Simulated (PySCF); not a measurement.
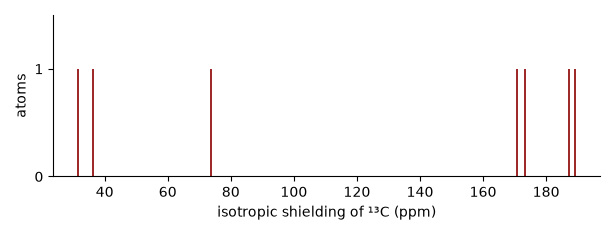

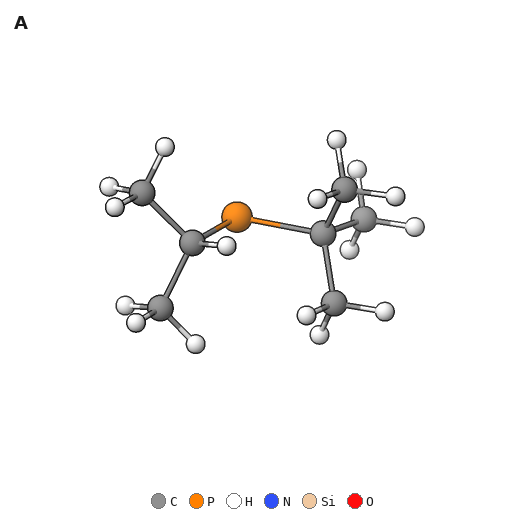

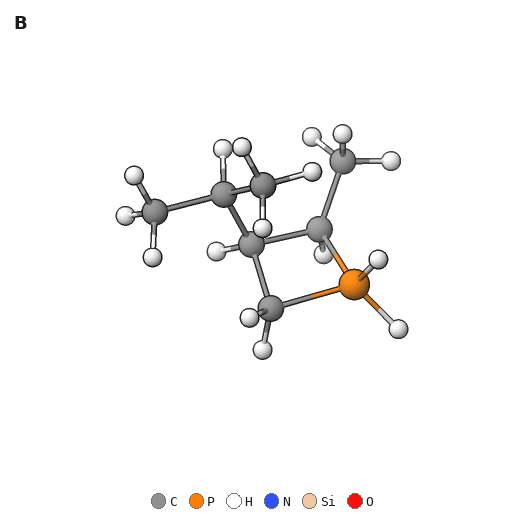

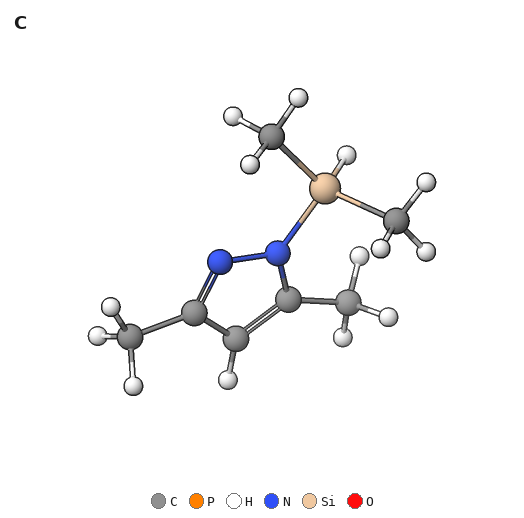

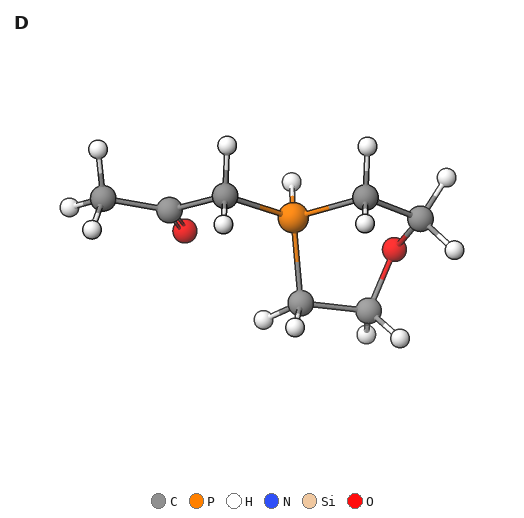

The sticks are computed shieldings of one of the molecules, for one fixed geometry (GFN2-xTB) with near-equal lines merged to their mean. Low shielding means a high chemical shift. Method: GIAO PBE0/pcSseg-1 NMR shielding, non-relativistic, gas phase (PySCF 2.14.0).

**Which molecule gives this pattern?**

C, `Cc1cc(C)n([SiH](C)C)n1`. Its 7 C atoms give lines at 31.5, 36.3, 73.8, 170.7, 173.3, 187.4, 189.2 ppm.

The geometry is semi-empirical. Around P, Si such bond lengths and angles can be off by a tenth of an ångström or more and by several degrees, and values that hang on the shape move with them.

Timing: 4 timed runs behind this (PBE0/pcSseg-1 NMR shielding; inputs of 24 atoms) took 2.6 to 3.4 min of wall time each, on one thread (processor not recorded).
